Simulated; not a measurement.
## Au chain started as a zigzag under tension and compression

Does stretching change the magnetism or the channel count of the Au chain started as a zigzag?

Method: DFT PBE, plane waves, PAW; relaxation of a chain's period, in the first sound run; inputs show where later runs differ.

### 1. The starting structure

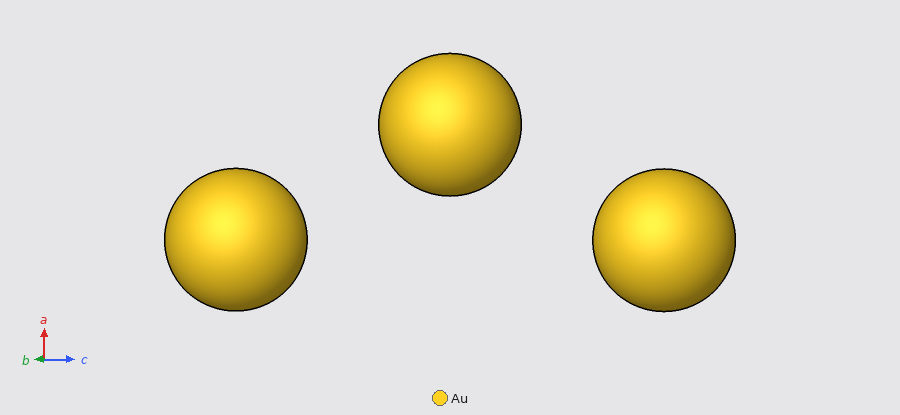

Start, viewed from the side, with the c axis across the page; gold yellow. Some periodic images of atoms are drawn too.

The cell holds 2 atoms: 2 Au. Its edges and angles: a = 9.000 Å, b = 7.500 Å, c = 4.563 Å, α = 90.0°, β = 90.0°, γ = 90.0°. Vacuum lies along a and b. The structure's axis is c.

Structure file:

```cif
data_structure
_symmetry_space_group_name_H-M 'P 1'
_symmetry_Int_Tables_number 1
_cell_length_a 9.0000
_cell_length_b 7.5000
_cell_length_c 4.5631
_cell_angle_alpha 90.000
_cell_angle_beta 90.000
_cell_angle_gamma 90.000
_cell_volume 308.01
loop_
_atom_site_label
_atom_site_type_symbol
_atom_site_fract_x
_atom_site_fract_y
_atom_site_fract_z
_atom_site_occupancy
Au1 Au 0.43260 0.50000 0.00000 1
Au2 Au 0.56740 0.50000 0.50000 1
```

### 2. Relaxing the period

Band widths follow the bond lengths, so the chain is relaxed first. The atoms and the third cell vector are free; the box across stays fixed as vacuum. Moments are seeded so that a magnetic state can form if it lies lower. A Fermi-Dirac smearing is set since the result may be a metal. The pressure printed is a third of the stress's trace over the whole box, vacuum included; only the stress along the axis is relaxed.

input.yaml reads:

```yaml
crystal:
  lattice:
    - [9.0, 0.0, 0.0]
    - [0.0, 7.5, 0.0]
    - [0.0, 0.0, 4.5630731599]
  atoms:
    - { symbol: Au, position: [0.432604749, 0.5, 0.0], spin: 0.5 }
    - { symbol: Au, position: [0.567395251, 0.5, 0.5], spin: 0.5 }
magnetization:
  spin_polarized: true
kpoints:
  mp_grid: { grid: [1, 1, 18] }
scf:
  occupations: { method: fermi_dirac, width: 0.05 }
hamiltonian:
  xc: pbe
relax:
  cell: { fix: [a, b, alpha, beta, gamma] }
  max_steps: 60
```

Run with:

```bash
dft run input.yaml --threads 4 --pin off --max-ram 8192MiB --backend cpu --events-out ev --progress --plain --runs-dir out
```

Numbers of over 12 decimals in the logs are rounded to 6 here.

Log:

```text
Engine: dft, aarch64-unknown-linux-gnu
Pseudopotentials: kind: paw
Pseudopotential: Au, paw, valence charge 19, recommended cutoff 420 eV (normal), Au.paw
Functional definition: PBE
  parameter kappa = 0.804
  parameter beta = 0.066725
  exchange = pbe_x(kappa = kappa, mu = beta*pi^2/3)
  correlation = pbe_c(beta = beta)
Crystal: 2 atoms, lattice volume = 308.007 Å³
Basis set: ecut = 420 eV, 5997 PW (Γ), exchange–correlation on 128×108×64 points (8 copies of the dense FFT grid, shifted against one another)
Bands: 24, of which v1, the nominal top of the filled ones, is band 19 counted from 1 (18 counted from 0)
Symmetry: 8 space group operations
Space group: Pmma (ITA 51), of the structure as read, at distance tolerance 6.8e-5 Å
Magnetic group: BNS 51.289 (UNI 387), of the structure as read, at distance tolerance 6.8e-5 Å
k-points: 10 of 18
Non-local potential: Au, projectors of the file, l = 0: 3, l = 1: 2, l = 2: 2, l = 3: 1
PAW form: soft (Blöchl's): semilocal exchange-correlation on the pseudo side does not see the compensation charge
PAW one-centre angular grid: Au, 590 points (default); XC on 64 Gauss nodes
Initial density: superposition of atomic densities (neutral atoms: chi_scale 0, normalization atom)
Starting moments: Σ|m| = 1 μB on 2 of 2 sites
Initial wavefunctions: pseudopotential atomic-orbital guess
Functional: x = pbe(κ = 0.804, μ = 0.219515), c = pbe(β = 0.066725)
iter 1 solved again at ethr=2.67e-3 eV; its pass at ethr=3.10e-3 eV (dr2=1.01e0 eV) is discarded
SCF iter   1: F=—  HF=-26296.318794 eV  |F-HF|=—  |Δ(HF+E_count)|=         —  Δρ=1.60e-2 (↑1.60e-2 ↓8.20e-3)  dr2=1.05e0  dr2_m=2.32e-1  M=0.095 μB ∫|m|=0.144 μB  β_m=0.30  ethr=2.67e-3  ⟨swp⟩=1.0  Hψ=2972  notcnv=0
preconditioner: auto → Resta (q_TF=auto, 1.925 Å⁻¹)  ε∞=3.6  [insulator: Δε(μ)=0.227 eV  Ē_g=6.175 eV  σ=0.050 eV  W_gap=0.81  n_scr=38 (ndim 8)  ℏωp=9.9 eV  f_vac=0.733  D(μ)=0.49/eV (n_scr^D=0)  ε∞_Penn≈3.6  vacuum switching on, ρ_ref=2.8e-3 e/Å³]
spin=Collinear: Resta preconditioning applied to the charge; magnetization (m = ρ↑ − ρ↓) channel mixes plain (no charge-response kernel on spin).
SCF iter   2: F=—  HF=-26296.125265 eV  |F-HF|=—  |Δ(HF+E_count)|=   1.94e-1  Δρ=9.31e-3 (↑9.31e-3 ↓6.60e-3)  dr2=2.45e-1  dr2_m=1.26e-1  M=0.076 μB ∫|m|=0.106 μB  β_m=0.30  ethr=2.67e-3  ⟨swp⟩=2.9  Hψ=760  notcnv=0
SCF iter   3: F=—  HF=-26296.079187 eV  |F-HF|=—  |Δ(HF+E_count)|=   4.61e-2  Δρ=5.64e-3 (↑4.67e-3 ↓5.64e-3)  dr2=2.48e-2  dr2_m=6.74e-2  M=0.060 μB ∫|m|=0.080 μB  β_m=0.30  ethr=6.44e-4  ⟨swp⟩=2.0  Hψ=842  notcnv=0  defer=4
SCF iter   4: F=—  HF=-26296.084862 eV  |F-HF|=—  |Δ(HF+E_count)|=   5.68e-3  Δρ=3.61e-3 (↑3.57e-3 ↓3.61e-3)  dr2=1.46e-3  dr2_m=3.59e-2  M=0.048 μB ∫|m|=0.063 μB  β_m=0.30  ethr=6.52e-5  ⟨swp⟩=2.4  Hψ=933  notcnv=0  defer=13
SCF iter   5: F=—  HF=-26296.090320 eV  |F-HF|=—  |Δ(HF+E_count)|=   5.46e-3  Δρ=2.64e-3 (↑2.64e-3 ↓2.61e-3)  dr2=4.02e-4  dr2_m=1.93e-2  M=0.038 μB ∫|m|=0.050 μB  β_m=0.30  ethr=3.85e-6  ⟨swp⟩=2.2  Hψ=687  notcnv=0  defer=13
SCF iter   6: F=—  HF=-26296.092909 eV  |F-HF|=—  |Δ(HF+E_count)|=   2.59e-3  Δρ=1.94e-3 (↑1.94e-3 ↓1.91e-3)  dr2=5.94e-5  dr2_m=1.04e-2  M=0.030 μB ∫|m|=0.040 μB  β_m=0.30  ethr=1.06e-6  ⟨swp⟩=2.0  Hψ=750  notcnv=0  defer=13
SCF iter   7: F=—  HF=-26296.094256 eV  |F-HF|=—  |Δ(HF+E_count)|=   1.35e-3  Δρ=1.44e-3 (↑1.40e-3 ↓1.44e-3)  dr2=7.98e-6  dr2_m=5.69e-3  M=0.023 μB ∫|m|=0.031 μB  β_m=0.30  ethr=1.56e-7  ⟨swp⟩=2.5  Hψ=913  notcnv=0  defer=13
Mixer restart at iter 7: flushing history
spin-set hold released at iteration 7 (site moments contracting): the magnetisation degrees of freedom join the quasi-Newton model from the next iteration; the mixer history was flushed
SCF iter   8: F=—  HF=-26296.094976 eV  |F-HF|=—  |Δ(HF+E_count)|=   7.19e-4  Δρ=1.06e-3 (↑1.04e-3 ↓1.06e-3)  dr2=1.80e-6  dr2_m=3.12e-3  M=0.018 μB ∫|m|=0.025 μB  β_m=0.65  ethr=2.10e-8  ⟨swp⟩=2.8  Hψ=878  notcnv=0  defer=13
SCF iter   9: F=—  HF=-26296.095905 eV  |F-HF|=—  |Δ(HF+E_count)|=   9.29e-4  Δρ=6.36e-5 (↑5.12e-5 ↓6.36e-5)  dr2=2.53e-6  dr2_m=8.86e-6  M=0.002 μB ∫|m|=0.004 μB  β_m=0.77  ethr=4.75e-9  ⟨swp⟩=3.2  Hψ=1083  notcnv=0  defer=13
SCF iter  10: F=—  HF=-26296.095915 eV  |F-HF|=—  |Δ(HF+E_count)|=   9.81e-6  Δρ=2.89e-5 (↑2.89e-5 ↓2.19e-5)  dr2=1.29e-6  dr2_m=1.57e-6  M=0.001 μB ∫|m|=0.002 μB  β_m=0.85  ethr=4.75e-9  ⟨swp⟩=2.3  Hψ=877  notcnv=0  defer=13
SCF iter  11: F=—  HF=-26296.095917 eV  |F-HF|=—  |Δ(HF+E_count)|=   2.01e-6  Δρ=1.27e-5 (↑8.19e-6 ↓1.27e-5)  dr2=7.10e-7  dr2_m=1.68e-7  M=0.000 μB ∫|m|=0.001 μB  β_m=0.78  ethr=3.40e-9  ⟨swp⟩=2.0  Hψ=829  notcnv=0  defer=13
SCF iter  12: F=—  HF=-26296.095917 eV  |F-HF|=—  |Δ(HF+E_count)|=   9.00e-8  Δρ=9.27e-7 (↑9.27e-7 ↓8.99e-7)  dr2=1.18e-10  dr2_m=2.33e-9  M=0.000 μB ∫|m|=0.000 μB  β_m=0.89  ethr=2.63e-10  ⟨swp⟩=3.0  Hψ=1878  notcnv=0
SCF iter  13: F=-26296.095917 eV  HF=-26296.095917 eV  |F-HF|=3.64e-12  |Δ(HF+E_count)|=   6.30e-9  Δρ=8.79e-8 (↑8.24e-8 ↓8.79e-8)  dr2=3.22e-11  dr2_m=1.57e-11  M=0.000 μB ∫|m|=0.000 μB  ethr=1.00e-12  ⟨swp⟩=3.0  Hψ=1165  notcnv=0
WARN: the starting moments were not kept: the SCF closed with an absolute magnetisation of 4.6e-6 μB, where they sum to 1 μB in size (2 sites). That is at most 0.1 of that sum. Measured as dr2_m measures the in/out step, that magnetisation stands 1.6e-12 eV from none, at or under the dr2_threshold of 1.0e-7 eV: it is no larger than a step whose dr2_m would equal this threshold. The system may hold no moment; this SCF [...]
SCF 1 converged in 13 iterations: F = -26296.095917 eV  dr2 = 3.22e-11
  greatest PAW one-centre occupation: 1.000 electrons in one spin orbital (limit 2), on the Au atom at site 1 (counted from 0), in its partial waves of l = 0
relax step   1: F+E_penalty+E_count = -26296.09591687 eV  Δ(F+E_penalty+E_count) = +0.000e0 eV  max|allowed force component| = 4.655e-1 eV/Å  Δτ_max = 0.0000 Å  P = -0.230 GPa  Ω = 308.007 Å³  fix = [a, b, alpha, beta, gamma]  reactions: a -0.314, b -0.083 GPa  (13 SCF iters, dr2 threshold 1.00e-7 eV, accepted)
Crystal: 2 atoms, lattice volume = 311.881 Å³
Basis set: ecut = 420 eV, 6085 PW (Γ), exchange–correlation on 128×108×64 points (8 copies of the dense FFT grid, shifted against one another)
Initial density: handed on by an earlier stage of this run
Starting moments: Σ|m| = 1 μB on 2 of 2 sites; this step starts from the density that it was given
Initial wavefunctions: those handed on with the density
iter 1 solved again at ethr=1.93e-4 eV; its pass at ethr=3.10e-3 eV (dr2=7.35e-2 eV) is discarded
[...]
iter 7 did not close the SCF: its close was put off for a magnetic moment that had not settled (scf_convergence_deferred on its scf_iter line)
SCF iter   7: F=-26296.140368 eV  HF=-26296.140368 eV  |F-HF|=8.73e-11  |Δ(HF+E_count)|=   2.88e-8  Δρ=3.36e-7 (↑3.05e-7 ↓3.36e-7)  dr2=4.34e-10  dr2_m=2.10e-10  M=0.000 μB ∫|m|=0.000 μB  β_m=0.89  ethr=1.41e-11  ⟨swp⟩=1.2  Hψ=1498  notcnv=0
SCF iter   8: F=-26296.140368 eV  HF=-26296.140368 eV  |F-HF|=3.64e-12  |Δ(HF+E_count)|=  4.51e-10  Δρ=5.77e-8 (↑5.77e-8 ↓5.00e-8)  dr2=4.89e-12  dr2_m=7.25e-12  M=0.000 μB ∫|m|=0.000 μB  ethr=1.14e-12  ⟨swp⟩=1.0  Hψ=1263  notcnv=0
the starting moments were not kept: the SCF closed with an absolute magnetisation of 4.4e-6 μB, where they sum to 1 μB in size (2 sites). That is at most 0.1 of that sum. Measured as dr2_m measures the in/out step, that magnetisation stands 1.9e-12 eV from none, at or under the dr2_threshold of 2.0e-7 eV: it is no larger than a step whose dr2_m would equal this threshold.
SCF 3 converged in 8 iterations: F = -26296.140368 eV  dr2 = 4.89e-12
relax step   3: F+E_penalty+E_count = -26296.14036815 eV  Δ(F+E_penalty+E_count) = -1.019e-2 eV  max|allowed force component| = 4.885e-3 eV/Å  Δτ_max = 0.0191 Å  P = +0.031 GPa  Ω = 313.737 Å³  energy of the carried Pulay correction = -2.421e-4 eV  fix = [a, b, alpha, beta, gamma]  reactions: a -0.013, b -0.080 GPa  (8 SCF iters, dr2 threshold 2.00e-7 eV, accepted)
[...]
relax step   4: F+E_penalty+E_count = -26296.14138899 eV  Δ(F+E_penalty+E_count) = -1.021e-3 eV  max|allowed force component| = 9.693e-3 eV/Å  Δτ_max = 0.0134 Å  P = -0.037 GPa  Ω = 316.313 Å³  energy of the carried Pulay correction = -3.495e-4 eV  fix = [a, b, alpha, beta, gamma]  reactions: a -0.010, b -0.079 GPa  (8 SCF iters, dr2 threshold 8.61e-8 eV, accepted)
Initial wavefunctions: pseudopotential atomic-orbital guess (no wavefunctions were taken with the density)
iter 1 solved again at ethr=8.91e-7 eV; its pass at ethr=3.10e-3 eV (dr2=3.39e-4 eV) is discarded
SCF iter   1: F=—  HF=-26296.138413 eV  |F-HF|=—  |Δ(HF+E_count)|=         —  Δρ=5.63e-5 (↑5.63e-5 ↓5.63e-5)  dr2=1.66e-6  dr2_m=7.12e-12  M=-0.000 μB ∫|m|=0.000 μB  β_m=0.30  ethr=8.91e-7  ⟨swp⟩=3.1  Hψ=3632  notcnv=0
preconditioner: auto → Resta (q_TF=auto, 1.916 Å⁻¹)  ε∞=3.2  [insulator: Δε(μ)=0.442 eV  Ē_g=6.676 eV  σ=0.050 eV  W_gap=0.50  n_scr=38 (ndim 8)  ℏωp=9.8 eV  f_vac=0.747  D(μ)=1.11/eV (n_scr^D=2)  ε∞_Penn≈3.2  vacuum switching on, ρ_ref=3.2e-3 e/Å³]
spin=Collinear: Resta preconditioning applied to the charge; magnetization (m = ρ↑ − ρ↓) channel mixes plain (no charge-response kernel on spin).
SCF iter   2: F=—  HF=-26296.139868 eV  |F-HF|=—  |Δ(HF+E_count)|=   1.45e-3  Δρ=3.94e-5 (↑3.94e-5 ↓3.94e-5)  dr2=7.39e-7  dr2_m=4.59e-12  M=-0.000 μB ∫|m|=0.000 μB  β_m=0.59  ethr=4.37e-9  ⟨swp⟩=2.3  Hψ=772  notcnv=0
SCF iter   3: F=—  HF=-26296.141685 eV  |F-HF|=—  |Δ(HF+E_count)|=   1.82e-3  Δρ=3.91e-6 (↑3.91e-6 ↓3.91e-6)  dr2=8.90e-8  dr2_m=5.47e-13  M=-0.000 μB ∫|m|=0.000 μB  β_m=0.66  ethr=1.94e-9  ⟨swp⟩=3.5  Hψ=1022  notcnv=0
SCF iter   4: F=—  HF=-26296.141722 eV  |F-HF|=—  |Δ(HF+E_count)|=   3.67e-5  Δρ=1.97e-6 (↑1.97e-6 ↓1.97e-6)  dr2=2.51e-8  dr2_m=2.29e-13  M=-0.000 μB ∫|m|=0.000 μB  β_m=0.83  ethr=2.34e-10  ⟨swp⟩=3.0  Hψ=782  notcnv=0
SCF iter   5: F=—  HF=-26296.141741 eV  |F-HF|=—  |Δ(HF+E_count)|=   1.91e-5  Δρ=2.17e-7 (↑2.17e-7 ↓2.17e-7)  dr2=5.57e-10  dr2_m=2.52e-14  M=-0.000 μB ∫|m|=0.000 μB  β_m=0.85  ethr=6.61e-11  ⟨swp⟩=3.0  Hψ=864  notcnv=0
SCF iter   6: F=—  HF=-26296.141825 eV  |F-HF|=—  |Δ(HF+E_count)|=   8.37e-5  Δρ=2.24e-7 (↑2.24e-7 ↓2.24e-7)  dr2=1.21e-9  dr2_m=3.54e-15  M=-0.000 μB ∫|m|=0.000 μB  β_m=0.85  ethr=1.46e-12  ⟨swp⟩=4.3  Hψ=1224  notcnv=0
SCF iter   7: F=—  HF=-26296.141825 eV  |F-HF|=—  |Δ(HF+E_count)|=  5.13e-10  Δρ=9.46e-8 (↑9.46e-8 ↓9.46e-8)  dr2=1.50e-10  dr2_m=2.00e-15  M=-0.000 μB ∫|m|=0.000 μB  β_m=0.92  ethr=1.46e-12  ⟨swp⟩=2.0  Hψ=682  notcnv=0
SCF iter   8: F=—  HF=-26296.141825 eV  |F-HF|=—  |Δ(HF+E_count)|=   6.88e-9  Δρ=4.52e-8 (↑4.49e-8 ↓4.52e-8)  dr2=5.59e-11  dr2_m=3.07e-16  M=-0.000 μB ∫|m|=0.000 μB  β_m=0.90  ethr=1.00e-12  ⟨swp⟩=2.0  Hψ=620  notcnv=0
SCF iter   9: F=-26296.141825 eV  HF=-26296.141825 eV  |F-HF|=2.91e-11  |Δ(HF+E_count)|=  1.56e-10  Δρ=7.25e-9 (↑7.25e-9 ↓7.23e-9)  dr2=1.02e-12  dr2_m=5.69e-17  M=-0.000 μB ∫|m|=0.000 μB  ethr=1.00e-12  ⟨swp⟩=4.8  Hψ=2054  notcnv=0
the starting moments were not kept: the SCF closed with an absolute magnetisation of 8.2e-9 μB, where they sum to 1 μB in size (2 sites). That is at most 0.1 of that sum. Measured as dr2_m measures the in/out step, that magnetisation stands 1.3e-17 eV from none, at or under the dr2_threshold of 2.0e-11 eV: it is no larger than a step whose dr2_m would equal this threshold.
SCF 5 converged in 9 iterations: F = -26296.141825 eV  dr2 = 1.02e-12
relax step   5: F+E_penalty+E_count = -26296.14182469 eV  Δ(F+E_penalty+E_count) = -4.357e-4 eV  max|allowed force component| = 9.474e-3 eV/Å  Δτ_max = 0.0000 Å  P = -0.038 GPa  Ω = 316.313 Å³  fix = [a, b, alpha, beta, gamma]  reactions: a -0.011, b -0.081 GPa  stress off target by 2.23e-2 GPa on what of the cell is left free  SCF on the basis re-selected at this cell (its energy is not comparable with the rows above)  (9 SCF iters)
basis re-selected at this cell: Δ(F+E_penalty+E_count) = -4.357e-4 eV, ΔP = -0.001 GPa vs the last step (what re-selecting the basis moved, of the pressure what is left beyond the Pulay correction that the steps carried, after the strain that the cell walked since its last selection, with what the two solves' SCF thresholds leave and, on support functions, any second-order correction that the steps lacked; it is no m [...]
SCF converged after 9 iterations
Magnetization: -0.0000 μB (19.0000 up, 19.0000 down)
Absolute magnetization: 0.0000 μB (∫|ρ↑−ρ↓|, with the PAW one-centre terms)
Spin contamination: 0.0000 ħ² per cell (⟨S²⟩ above its minimum at these occupations)
Per-site moments (μB) at R_I (Å): [(-2.317608507184961e-9, 1.050008), (-2.3176085467831353e-9, 1.050008)]
Free energy (F): -26296.141825 eV
Harris-Foulkes:  -26296.141825 eV  (|F-HF|=2.91e-11)
Internal energy: -26296.134042 eV  (E = F + TS)
E sigma→0 (E₀):  -26296.137934 eV
Entropy (-TS):   -0.007782 eV (-3.891 meV/atom)
Fermi energy:    -3.065437 eV
--- Per-component energies (eV) ---
  E_band       = -1236.810656
  E_kinetic    = 1211.066949
  E_local      = -12155.607153  (includes V_loc(G=0)·N_el)
  E_nonlocal   = 149.309506
  E_hartree    = 5415.463712
  E_xc         = -452.592258
  E_vxc        = -545.196520  (∫ρ·V_xc dr)
  E_paw        = -19415.369906  (= ΣΔE_a)
  E_vpaw       = -727.313808  (= ΣTr[D̂ρ^β])
  E_aug_tail   = 0.002886  (compensation charges beyond the density's cutoff)
  E_ewald      = -1048.407778
  E_smearing   = -0.007782  (= −TS)
  E_closure    = -0.000000  (closes the sum)
  Σ components = -26296.141825   (vs F -26296.141825, Δ=0.00e0)
--- Forces (eV/Å), atoms counted from 1 ---
  atom   1  Au    -0.00947441     0.00000000     0.00000000
  atom   2  Au     0.00947441     0.00000000     0.00000000
  max |Σ_I F_I| component: 0.00e0 eV/Å
--- Stress (GPa, compression-positive) ---
       -0.010792       0.000000       0.000000
        0.000000      -0.081254       0.000000
        0.000000       0.000000      -0.022299
  P = ⅓ Tr σ = -0.0381 GPa (-0.381 kbar)
--- Relaxed structure (4 steps of the walk, 4 accepted, 1 SCFs on fresh bases) ---
  F+E_penalty+E_count = -26296.14182469 eV   max|allowed force component| = 9.474e-3 eV/Å   (the final SCF, on the basis selected at the relaxed cell)
  cell:  # Å, volume = 316.3130 Å³
    - [9.0, 0.0, 0.0]
    - [0.0, 7.5, 0.0]
    - [0.0, 0.0, 4.686118]
  atoms:
    - { symbol: Au, position: [0.444736, 0.5, 0.0] }
    - { symbol: Au, position: [0.555264, 0.5, 0.500000] }
```

Wall time 12 s (4 threads of Arm Neoverse V2, shared host); peak memory 0.59 GiB; 42 s of CPU time.

The steps of the relaxation:

```
step  energy less that of the first step (eV)  largest force component (eV/Å)  pressure (GPa)  volume (Å³)
   1                                   0.0000                          0.4655           -0.23       308.01
   2                                  -0.0343                          0.2531            0.27       311.88
   3                                  -0.0445                          0.0049            0.03       313.74
   4                                  -0.0455                          0.0097           -0.04       316.31
  5*                                  -0.0459                          0.0095           -0.04       316.31
```

Relaxation steps marked * repeat the geometry before them on a plane-wave basis chosen anew for their cell, so energy and pressure can jump there.

Forces are held to the 8 operations that the run works with; a distortion that breaks them can't arise in this run.

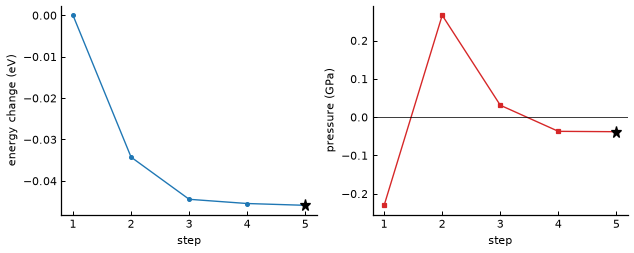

Energy and pressure along the relaxation. Stars mark steps on a basis chosen anew.

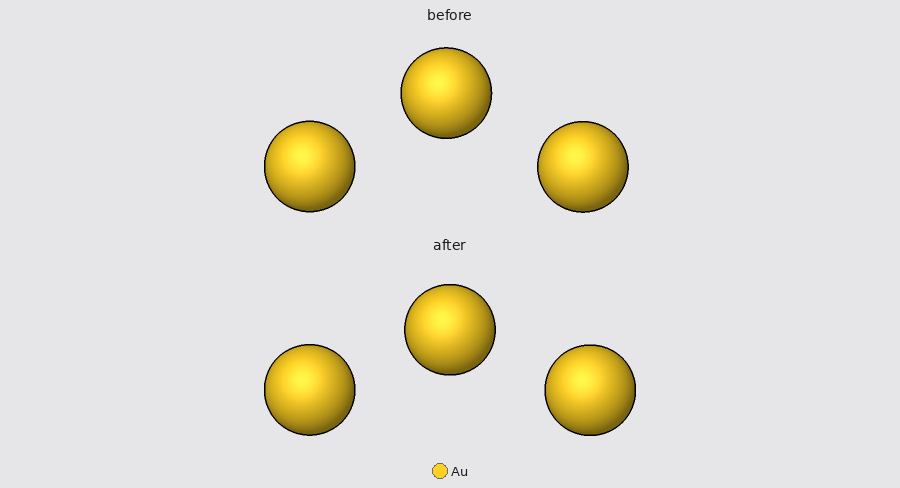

The structure before and after the relaxation, drawn at the same scale.

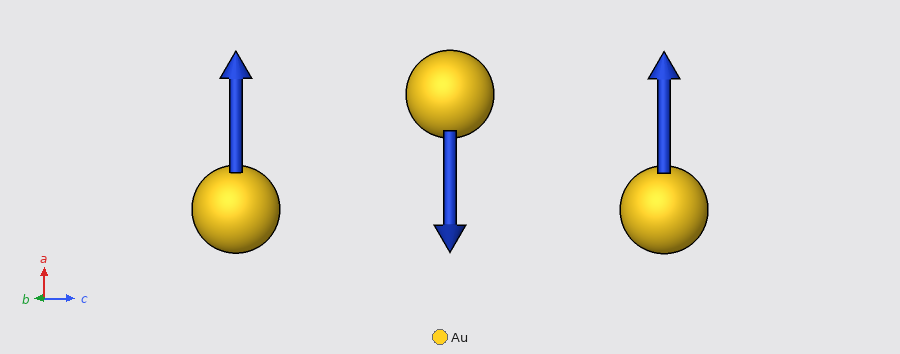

Displacements in the relaxation, exaggerated, measured against the changing cell; the longest in the cell stands for 0.11 Å. Some periodic images of atoms are drawn too.

| cell as run | before | after | change |
| --- | --- | --- | --- |
| c (Å) | 4.563 | 4.686 | +2.7 % |

The atoms that moved most (Å, along periodic axes as changes of fractional coordinates times the final cell, across vacuum about the mean position):

```
atom      dx     dy     dz  length
 Au1   0.109  0.000  0.000   0.109
 Au2  -0.109  0.000  0.000   0.109
```

The relaxed structure:

```xyz
2
Lattice="9.0000 0.0000 0.0000 0.0000 7.5000 0.0000 0.0000 0.0000 4.6861" Properties=species:S:1:pos:R:3
Au    4.0026    3.7500    0.0000
Au    4.9974    3.7500    2.3431
```

This step gave:

```
energy at zero smearing    : -26296.1379 eV
cell length along the wire : 4.686 Å
```

The cell's length comes to 4.686 Å with no moment.

(Continued in part 2 of 4.)

[Logs are printed without paths, hosts, clocks, repeated set-up lines and the standing remarks that a program may print on its own settings, such as how far it seeks lower states.]

[Hosts, paths, dates, database ids (printed as entryN), source tags and the programs' standing remarks are cut or masked in the printed files.]
